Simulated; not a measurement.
**B2AsN: how the settings move a single-point run**

Aim: see which settings change the result for B2AsN, by how much, and at what cost. The cell is built on a prototype (ordering on zincblende) and needn't be the phase found in nature.

Method: reference: DFT, r2SCAN, plane waves, PAW.

1 further run of the same task is left out (it didn't finish).

## Step 1: The starting structure

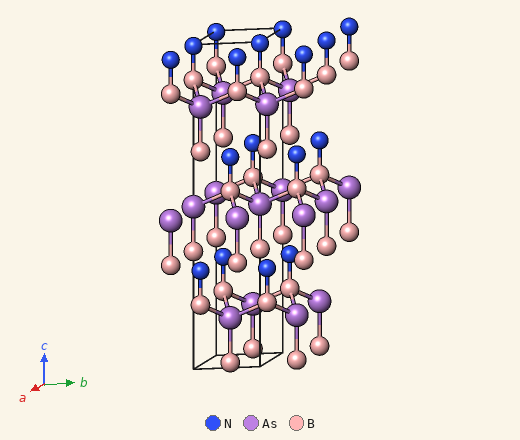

The starting structure, seen slightly off an axis (nitrogen blue, arsenic purple, boron pink). 2×2×1 cells are drawn. The cell drawn here is the conventional one.

Structure file:

```
N As B
1.0
     1.50996    0.87178    4.95124
    -1.50996    0.87178    4.95124
     0.00000   -1.74355    4.95124
N As B
1 1 2
Cartesian
  0.0000 0.0000 0.0599
  0.0000 0.0000 7.4175
  0.0000 0.0000 9.4642
  0.0000 0.0000 1.6256
```

## Step 2: The reference run

Input file input.yaml:

```yaml
crystal:
  lattice:
    - [1.5099626808, 0.8717773602, 4.9512440205]
    - [-1.5099626808, 0.8717773602, 4.9512440205]
    - [0.0, -1.7435547205, 4.9512440205]
  atoms:
    - { symbol: "N", position: [0.0040305252, 0.0040305252, 0.0040305252] }
    - { symbol: As, position: [0.4993684671, 0.4993684671, 0.4993684671] }
    - { symbol: B, position: [0.6371597768, 0.6371597768, 0.6371597768] }
    - { symbol: B, position: [0.1094412309, 0.1094412309, 0.1094412309] }
kpoints:
  mp_grid: { grid: [6, 6, 6] }
hamiltonian:
  xc: r2scan
scf:
  occupations: { method: fermi_dirac, width: 0.02 }
  n_extra_bands: 5
output:
  forces: true
  stress: true
  eigenvalues: true
```

Launch:

```console
> dft run input.yaml --threads 4 --pin off --max-ram 3686MiB --backend cpu --events-out ev --progress --plain --runs-dir out
```

From the output:

```text
[...]
Basis set: ecut = 500 eV, 1021 PW (Γ), FFT grids on a1−a3, a2−a3, a3, exchange–correlation on 96×96×160 points (64 copies of the dense FFT grid, shifted against one another)
[...]
k-points: 32 of 216 (time reversal used)
[...]
SCF iter   1: F=—  HF=-5562.015181 eV  |F-HF|=—  |Δ(HF+E_count)|=         —  Δρ=9.65e-3  dr2=5.14e-2  dr2_τ=2.97e-1  ethr=1.77e-3  ⟨swp⟩=6.1  Hψ=2888  notcnv=0
preconditioner: auto → none  [insulator: Δε(μ)=0.103 eV  Ē_g=13.689 eV  σ=0.020 eV  W_gap=0.85  n_scr=16 (ndim 8)  ℏωp=23.8 eV  f_vac=0.000  D(μ)=0.15/eV (n_scr^D=0)  ε∞_Penn≈4.0]
SCF iter   2: F=—  HF=-5562.096582 eV  |F-HF|=—  |Δ(HF+E_count)|=   8.14e-2  Δρ=5.03e-3  dr2=1.04e-2  dr2_τ=8.50e-4  ethr=1.98e-4  ⟨swp⟩=3.5  Hψ=1384  notcnv=0  defer=28
[...]
SCF iter   7: F=—  HF=-5562.094889 eV  |F-HF|=—  |Δ(HF+E_count)|=   2.83e-7  Δρ=2.67e-5  dr2=1.66e-7  dr2_τ=1.34e-8  ethr=3.94e-9  ⟨swp⟩=2.0  Hψ=709  notcnv=0  defer=28
SCF iter   8: F=-5562.094889 eV  HF=-5562.094889 eV  |F-HF|=1.83e-8  |Δ(HF+E_count)|=   7.26e-8  Δρ=1.25e-5  dr2=4.68e-8  dr2_τ=7.05e-9  ethr=3.85e-10  ⟨swp⟩=7.7  Hψ=2239  notcnv=0
[...]
SCF converged after 8 iterations
Free energy (F): -5562.094889 eV
[...]
E sigma→0 (E₀):  -5562.094588 eV
[...]
Fermi energy:    12.947202 eV
[...]
  P = ⅓ Tr σ = 0.0492 GPa (0.492 kbar)
[...]
```

It took 3.4 s on 4 threads of Arm Neoverse N1, shared host; peak memory 0.48 GiB.

## Step 3: Variant: dispersion d3bj

Changes to input.yaml since step 2:

```diff
@@ -14,2 +14,3 @@
   xc: r2scan
+  dispersion: d3bj
 scf:
```

Launch:

```console
> dft run input.yaml --threads 4 --pin off --max-ram 3686MiB --backend cpu --events-out ev --progress --plain --runs-dir out
```

The log of the run, cut to the lines that bear on the results:

```text
Warning: the engine holds no damping parameters fitted to this dispersion correction and functional, so the run takes those fitted to r2scan beside the three-body term, which d3bj leaves out (hamiltonian.dispersion, under Limitations)
Warning: RAYON_NUM_THREADS=4 ignored (pool sized by the plan → 4); use --threads N
[...]
scf.n_extra_bands = 5 over 13 filled bands (N_el = 26.0): the run solves 18 bands
[...]
Pseudopotentials: kind: paw
Pseudopotential: N, paw, valence charge 5, recommended cutoff 500 eV (meta_gga), N.paw
Pseudopotential: As, paw, valence charge 15, recommended cutoff 500 eV (meta_gga), As.paw
Pseudopotential: B, paw, valence charge 3, recommended cutoff 500 eV (meta_gga), B.paw
Functional definition: r2SCAN
[...]
Crystal: 4 atoms, lattice volume = 39.105 Å³
Basis set: ecut = 500 eV, 1021 PW (Γ), FFT grids on a1−a3, a2−a3, a3, exchange–correlation on 96×96×160 points (64 copies of the dense FFT grid, shifted against one another)
Bands: 18, of which v1, the nominal top of the filled ones, is band 13 counted from 1 (12 counted from 0)
Symmetry: 6 space group operations
Space group: R3m (ITA 160), of the structure as read, at distance tolerance 3.4e-5 Å
k-points: 32 of 216 (time reversal used)
[...]
SCF iter   1: F=—  HF=-5562.523632 eV  |F-HF|=—  |Δ(HF+E_count)|=         —  Δρ=9.65e-3  dr2=5.14e-2  dr2_τ=2.97e-1  ethr=1.77e-3  ⟨swp⟩=6.1  Hψ=2888  notcnv=0
[...]
SCF iter   8: F=-5562.603340 eV  HF=-5562.603340 eV  |F-HF|=1.83e-8  |Δ(HF+E_count)|=   7.26e-8  Δρ=1.25e-5  dr2=4.68e-8  dr2_τ=7.05e-9  ethr=3.85e-10  ⟨swp⟩=7.7  Hψ=2239  notcnv=0
[...]
SCF converged after 8 iterations
Free energy (F): -5562.603340 eV
[...]
E sigma→0 (E₀):  -5562.603039 eV
Entropy (-TS):   -0.000602 eV (-0.151 meV/atom)
Fermi energy:    12.947202 eV
[...]
--- Forces (eV/Å), atoms counted from 1 ---
  atom   1  N      0.00000000    -0.00000000     0.02942834
  atom   2  As     0.00000000    -0.00000000     0.00077391
  atom   3  B      0.00000000     0.00000000    -0.02599239
  atom   4  B      0.00000000     0.00000000    -0.00421200
[...]
--- Stress (GPa, compression-positive) ---
       -1.591371       0.000000      -0.000000
        0.000000      -1.591371       0.000000
       -0.000000       0.000000      -2.076317
  P = ⅓ Tr σ = -1.7530 GPa (-17.530 kbar)
--- Band table (eV; the first three rows and the last of 32) ---
  k-point 0: bands = ["-24.3894", "-24.3871", "-24.3871", "-24.3431", "-24.3431", "-7.8580", "-3.5309", "1.0097", "7.5658", "7.5658", "9.8583", "12.9421", "12.9421", "13.0297", "16.1733", "16.1733", "16.5569", "18.4647"]
[...]
```

Run time: 3.4 s. Hardware: 4 threads of Arm Neoverse N1, shared host; peak memory 0.48 GiB.

The energy moves by -127.1 meV/atom, nearly all of it the dispersion term itself (-127.1 meV/atom); that offset belongs to the model and is no gain or loss of stability; the pressure goes from 0.0 to -1.8 GPa and the largest force goes from 0.01 to 0.03 eV/Å. The damping parameters are borrowed, as the log notes.

## Step 4: The same system, input altered

Changes to input.yaml since step 2:

```diff
@@ -16,3 +16,3 @@
   occupations: { method: fermi_dirac, width: 0.02 }
-  n_extra_bands: 5
+  n_extra_bands: 0
 output:
```

Launch:

```console
> dft run input.yaml --threads 4 --pin off --max-ram 3686MiB --backend cpu --events-out ev --progress --plain --runs-dir out
```

The log of the run:

```text
Error: inconsistent input (scf.n_extra_bands, scf.occupations.method): n_bands = 13 leaves no empty band above the 13 bands per channel that the deck's 26 electrons occupy, and the occupations search for the Fermi level (a smearing at a finite width, or tetrahedra): a level found among occupied bands alone can fill a metal as an insulator; raise scf.n_extra_bands until at least 14 bands are solved (omitted, it auto-derives to 17) (see scf.n_extra_bands in the input reference)
```

Run time: 0.17 s. Hardware: 4 threads of Arm Neoverse N1, shared host; peak memory 0.099 GiB.

## Step 5: Reading the log

Nothing was computed: the input was turned down at the start. It says: «inconsistent input (scf.n_extra_bands, scf.occupations.method): n_bands = 13 leaves no empty band above the 13 bands per channel that the deck's 26 electrons occupy ...»

The suspect setting: scf.n_extra_bands is 0. The band count leaves no room above the highest filled state.

The cure: set scf.n_extra_bands to 5.

## Step 6: Changed: mp_grid.shift [0, 0, 0.5]

Changes to input.yaml since step 2:

```diff
@@ -11,3 +11,3 @@
 kpoints:
-  mp_grid: { grid: [6, 6, 6] }
+  mp_grid: { grid: [6, 6, 6], shift: [0, 0, 0.5] }
 hamiltonian:
```

Launch:

```console
> dft run input.yaml --threads 4 --pin off --max-ram 3686MiB --backend cpu --events-out ev --progress --plain --runs-dir out
```

The log of the run, cut to the lines that bear on the results:

```text
Warning: crystal.symmetry: narrowed to the stabiliser of the k-point mesh — unitary ops 6 → 2; excluded 4 operations that carry a point of the 6×6×6 mesh (shift [0, 0, 0.5]) off the mesh (the run samples exactly the mesh kpoints.mp_grid names, as under crystal.symmetry.detect: false, and [...]
Warning: RAYON_NUM_THREADS=4 ignored (pool sized by the plan → 4); use --threads N
[...]
scf.n_extra_bands = 5 over 13 filled bands (N_el = 26.0): the run solves 18 bands
[...]
[... 5 set-up lines as earlier in the session ...]
[...]
Crystal: 4 atoms, lattice volume = 39.105 Å³
Basis set: ecut = 500 eV, 1021 PW (Γ), FFT grids on a1−a3, a2−a3, a3, exchange–correlation on 96×96×160 points (64 copies of the dense FFT grid, shifted against one another)
[...]
SCF iter   8: F=-5562.123608 eV  HF=-5562.123608 eV  |F-HF|=5.25e-9  |Δ(HF+E_count)|=   7.11e-8  Δρ=8.30e-6  dr2=1.71e-8  dr2_τ=2.23e-9  ethr=3.85e-10  ⟨swp⟩=7.9  Hψ=4525  notcnv=0
[...]
SCF converged after 8 iterations
Free energy (F): -5562.123608 eV
[...]
E sigma→0 (E₀):  -5562.123608 eV
Entropy (-TS):   -0.000000 eV (-0.000 meV/atom)
Fermi energy:    12.891235 eV
[...]
--- Forces (eV/Å), atoms counted from 1 ---
  atom   1  N      0.00000000     0.00621247    -0.00281373
  atom   2  As     0.00000000     0.01221719    -0.00866544
  atom   3  B      0.00000000    -0.00401003    -0.00134203
  atom   4  B      0.00000000    -0.01442091     0.01274734
[...]
--- Stress (GPa, compression-positive) ---
        0.246570       0.000000       0.000000
        0.000000      -0.412261      -0.012909
        0.000000      -0.012909       0.071839
  P = ⅓ Tr σ = -0.0313 GPa (-0.313 kbar)
--- Band table (eV; the first three rows and the last of 63) ---
  k-point 0: bands = ["-24.3760", "-24.3730", "-24.3716", "-24.3316", "-24.3286", "-7.7674", "-3.4205", "1.1330", "6.9960", "7.4200", "9.6988", "11.9871", "12.4787", "13.4915", "16.0856", "16.5678", "16.8196", "18.3449"]
[...]
```

It took 5.4 s on 4 threads of Arm Neoverse N1, shared host; peak memory 0.51 GiB.

Changing the k-point mesh moves the energy by -7.2 meV/atom, and the gap on the mesh goes from 0.02 to 0.51 eV. Sampling errors of the energy have no fixed sign. A gap read on a mesh depends on which points the mesh holds, and a coarse mesh shifts the density too. Cost: 5.4 s against 3.4 s.

## Step 7: Changing settings: occupations.method cold, occupations.width 0.05

Changes to input.yaml since step 2:

```diff
@@ -15,3 +15,3 @@
 scf:
-  occupations: { method: fermi_dirac, width: 0.02 }
+  occupations: { method: cold, width: 0.05 }
   n_extra_bands: 5
```

Launch:

```console
> dft run input.yaml --threads 4 --pin off --max-ram 3686MiB --backend cpu --events-out ev --progress --plain --runs-dir out
```

The log of the run, cut to the lines that bear on the results:

```text
Warning: RAYON_NUM_THREADS=4 ignored (pool sized by the plan → 4); use --threads N
[...]
scf.n_extra_bands = 5 over 13 filled bands (N_el = 26.0): the run solves 18 bands
[...]
[... 5 set-up lines as earlier in the session ...]
[...]
Crystal: 4 atoms, lattice volume = 39.105 Å³
Basis set: ecut = 500 eV, 1021 PW (Γ), FFT grids on a1−a3, a2−a3, a3, exchange–correlation on 96×96×160 points (64 copies of the dense FFT grid, shifted against one another)
Bands: 18, of which v1, the nominal top of the filled ones, is band 13 counted from 1 (12 counted from 0)
[... 1 set-up line as earlier in the session ...]
[...]
Fermi energy:    12.955437 eV
Step filling:    the computed levels leave a gap of 0.0225 eV = 0.5 smearing widths at the electron count; against every level under it full and every level over it empty, smearing changes F+E_penalty+E_count by -0.185 meV and its σ→0 estimate by -0.065 meV
[...]
--- Forces (eV/Å), atoms counted from 1 ---
  atom   1  N      0.00000000    -0.00000000     0.00398880
  atom   2  As     0.00000000     0.00000000    -0.00111357
  atom   3  B      0.00000000    -0.00000000     0.00217701
  atom   4  B      0.00000000     0.00000000    -0.00492762
[...]
--- Stress (GPa, compression-positive) ---
        0.140465       0.000000      -0.000000
        0.000000       0.140465       0.000000
        0.000000       0.000000      -0.134354
  P = ⅓ Tr σ = 0.0489 GPa (0.489 kbar)
--- Band table (eV; the first three rows and the last of 32) ---
  k-point 0: bands = ["-24.3886", "-24.3862", "-24.3862", "-24.3423", "-24.3423", "-7.8582", "-3.5303", "1.0096", "7.5653", "7.5653", "9.8583", "12.9429", "12.9429", "13.0294", "16.1730", "16.1730", "16.5569", "18.4651"]
[...]
```

It took 3.4 s on 4 threads of Arm Neoverse N1, shared host; peak memory 0.48 GiB.

Changing the smearing leaves the energy as it was (0.0 meV/atom).

## Step 8: Changed: occupations.method gaussian, occupations.width 0.05

Changes to input.yaml since step 2:

```diff
@@ -15,3 +15,3 @@
 scf:
-  occupations: { method: fermi_dirac, width: 0.02 }
+  occupations: { method: gaussian, width: 0.05 }
   n_extra_bands: 5
```

Launch:

```console
> dft run input.yaml --threads 4 --pin off --max-ram 3686MiB --backend cpu --events-out ev --progress --plain --runs-dir out
```

The log of the run, cut to the lines that bear on the results:

```text
Warning: RAYON_NUM_THREADS=4 ignored (pool sized by the plan → 4); use --threads N
[...]
scf.n_extra_bands = 5 over 13 filled bands (N_el = 26.0): the run solves 18 bands
[...]
[... 5 set-up lines as earlier in the session ...]
[...]
Crystal: 4 atoms, lattice volume = 39.105 Å³
Basis set: ecut = 500 eV, 1021 PW (Γ), FFT grids on a1−a3, a2−a3, a3, exchange–correlation on 96×96×160 points (64 copies of the dense FFT grid, shifted against one another)
Bands: 18, of which v1, the nominal top of the filled ones, is band 13 counted from 1 (12 counted from 0)
[... 1 set-up line as earlier in the session ...]
[...]
SCF converged after 8 iterations
Free energy (F): -5562.094893 eV
[...]
E sigma→0 (E₀):  -5562.094590 eV
Entropy (-TS):   -0.000606 eV (-0.152 meV/atom)
Fermi energy:    12.946495 eV
[...]
--- Forces (eV/Å), atoms counted from 1 ---
  atom   1  N      0.00000000    -0.00000000     0.00429853
  atom   2  As     0.00000000    -0.00000000     0.00227979
  atom   3  B      0.00000000    -0.00000000     0.00259204
  atom   4  B      0.00000000     0.00000000    -0.00920719
[...]
--- Stress (GPa, compression-positive) ---
        0.132970       0.000000       0.000000
        0.000000       0.132970       0.000000
        0.000000       0.000000      -0.128080
  P = ⅓ Tr σ = 0.0460 GPa (0.460 kbar)
--- Band table (eV; the first three rows and the last of 32) ---
  k-point 0: bands = ["-24.3897", "-24.3874", "-24.3874", "-24.3434", "-24.3434", "-7.8579", "-3.5311", "1.0097", "7.5659", "7.5659", "9.8583", "12.9418", "12.9418", "13.0298", "16.1734", "16.1734", "16.5568", "18.4645"]
[...]
```

It took 3.4 s on 4 threads of Arm Neoverse N1, shared host; peak memory 0.47 GiB.

Changing the smearing hardly moves the energy: 0.0 meV/atom.

## Step 9: Variant: mp_grid.grid [2, 2, 2]

Changes to input.yaml since step 2:

```diff
@@ -11,3 +11,3 @@
 kpoints:
-  mp_grid: { grid: [6, 6, 6] }
+  mp_grid: { grid: [2, 2, 2] }
 hamiltonian:
```

Launch:

```console
> dft run input.yaml --threads 4 --pin off --max-ram 3686MiB --backend cpu --events-out ev --progress --plain --runs-dir out
```

The log of the run, cut to the lines that bear on the results:

```text
Warning: RAYON_NUM_THREADS=4 ignored (pool sized by the plan → 4); use --threads N
[...]
scf.n_extra_bands = 5 over 13 filled bands (N_el = 26.0): the run solves 18 bands
[...]
[... 5 set-up lines as earlier in the session ...]
[...]
Crystal: 4 atoms, lattice volume = 39.105 Å³
Basis set: ecut = 500 eV, 1021 PW (Γ), FFT grids on a1−a3, a2−a3, a3, exchange–correlation on 96×96×160 points (64 copies of the dense FFT grid, shifted against one another)
Bands: 18, of which v1, the nominal top of the filled ones, is band 13 counted from 1 (12 counted from 0)
[... 1 set-up line as earlier in the session ...]
[...]
SCF iter  10: F=-5559.058464 eV  HF=-5559.058464 eV  |F-HF|=1.03e-8  |Δ(HF+E_count)|=   4.01e-8  Δρ=4.21e-6  dr2=1.31e-8  dr2_τ=2.22e-10  ethr=3.85e-10  ⟨swp⟩=7.2  Hψ=319  notcnv=0
[...]
SCF converged after 10 iterations
Free energy (F): -5559.058464 eV
[...]
E sigma→0 (E₀):  -5559.055960 eV
Entropy (-TS):   -0.005008 eV (-1.252 meV/atom)
Fermi energy:    13.021553 eV
[...]
--- Forces (eV/Å), atoms counted from 1 ---
  atom   1  N      0.00000000    -0.00000000     0.07032393
  atom   2  As     0.00000000     0.00000000    -0.46712746
  atom   3  B      0.00000000    -0.00000000     0.15834108
  atom   4  B      0.00000000    -0.00000000     0.23849615
[...]
--- Stress (GPa, compression-positive) ---
       16.258211       0.000000       0.000000
        0.000000      16.258211       0.000000
       -0.000000       0.000000      -7.237069
  P = ⅓ Tr σ = 8.4265 GPa (84.265 kbar)
--- Band table (eV) ---
  k-point 0: bands = ["-24.4056", "-24.3818", "-24.3818", "-24.3461", "-24.3461", "-7.5507", "-3.4669", "1.1976", "7.9056", "7.9056", "10.1449", "12.9678", "12.9678", "13.2888", "16.3077", "16.3077", "16.7195", "18.4852"]
[...]
```

Run time: 1.9 s. Hardware: 4 threads of Arm Neoverse N1, shared host; peak memory 0.43 GiB.

Changing the k-point mesh moves the energy by +759.1 meV/atom, and the pressure goes from 0.0 to 8.4 GPa, the gap on the mesh goes from 0.02 to 0.12 eV and the largest force goes from 0.01 to 0.47 eV/Å. Sampling errors of the energy have no fixed sign. A gap read on a mesh depends on which points the mesh holds, and a coarse mesh shifts the density too. Cost: 10 SCF cycles against 8, 1.9 s against 3.4 s.

## Step 10: All runs together

| run | ending | energy change | pressure (GPa) | gap (eV) | force (eV/Å) | cycles | time |
| --- | --- | --- | --- | --- | --- | --- | --- |
| reference | converged | 0 | 0.0 | 0.02 | 0.01 | 8 | 3.4 s |
| 1: dispersion d3bj | converged | -127.1 meV/atom (offset of the dispersion model) | -1.8 | 0.02 | 0.03 | 8 | 3.4 s |
| 2: n_extra_bands 0 | refused | - | - | - | - | - | 0.17 s |
| 3: mp_grid.shift [0, 0, 0.5] | converged | -7.2 meV/atom | 0.0 | 0.51 | 0.02 | 8 | 5.4 s |
| 4: occupations.method cold, occupations.width 0.05 | converged | 0.0 meV/atom (σ→0) | 0.0 | 0.02 | 0.00 | 8 | 3.4 s |
| 5: occupations.method gaussian, occupations.width 0.05 | converged | 0.0 meV/atom (σ→0) | 0.0 | 0.02 | 0.01 | 8 | 3.4 s |
| 6: mp_grid.grid [2, 2, 2] | converged | +759.1 meV/atom | 8.4 | 0.12 | 0.47 | 10 | 1.9 s |

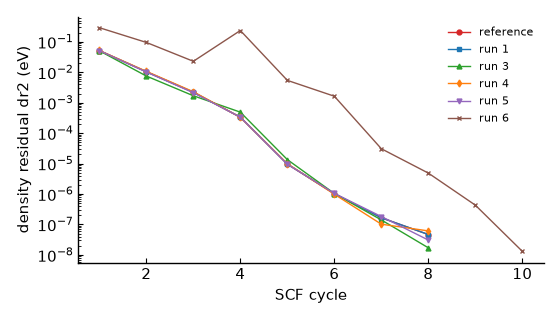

Residual by cycle in the longest SCF loop of each run; runs are numbered as in the table.

What this shows: Of the variants the dearest is «mp_grid.shift [0, 0, 0.5]» (5.4 s), the cheapest «mp_grid.grid [2, 2, 2]» (1.9 s), on a shared host. 1 of the 6 altered inputs did not end normally.
